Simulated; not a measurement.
# The potential across four layers of 1T-PbCl₂

Four layers of 1T-PbCl₂ between vacuum on both sides (PBE-D3(BJ), 18 × 18 k-points in the plane). The curve is the electrostatic potential energy of an electron, averaged over planes parallel to the surface; zero is the valence edge.

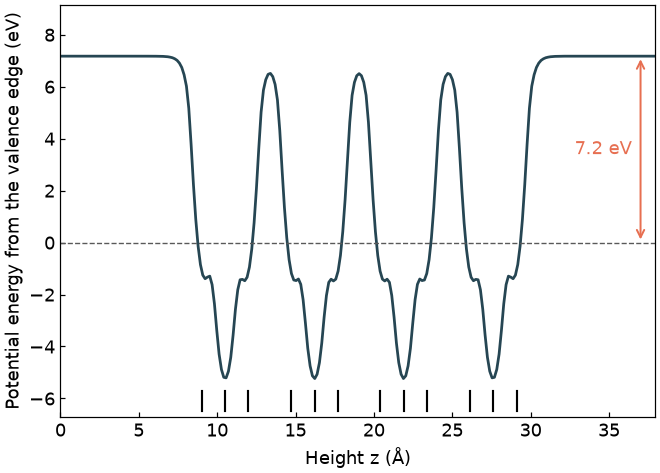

Away from the layers the potential is flat, and its height above the valence edge is the ionisation energy: 7.2 eV on both faces. The ticks at the foot mark the 12 atomic layers, 20.1 Å from the first to the last. Near the atoms the curve depends on how their cores are smoothed; only its flat parts count here. PBE puts the valence edge too high as a rule, so measured ionisation energies tend to be larger. The sheet is a model: the run doesn't tell whether it can be made.

Unless a measurement is named, the values are calculated.

Run time: 60 s on 4 threads of Intel Xeon Platinum 8375C at 2.90GHz (Ice Lake), shared host (SCF, bands and DOS, PBE-D3(BJ), PbCl2, 12 atoms, k-mesh 18×18×1, cutoff 420 eV).
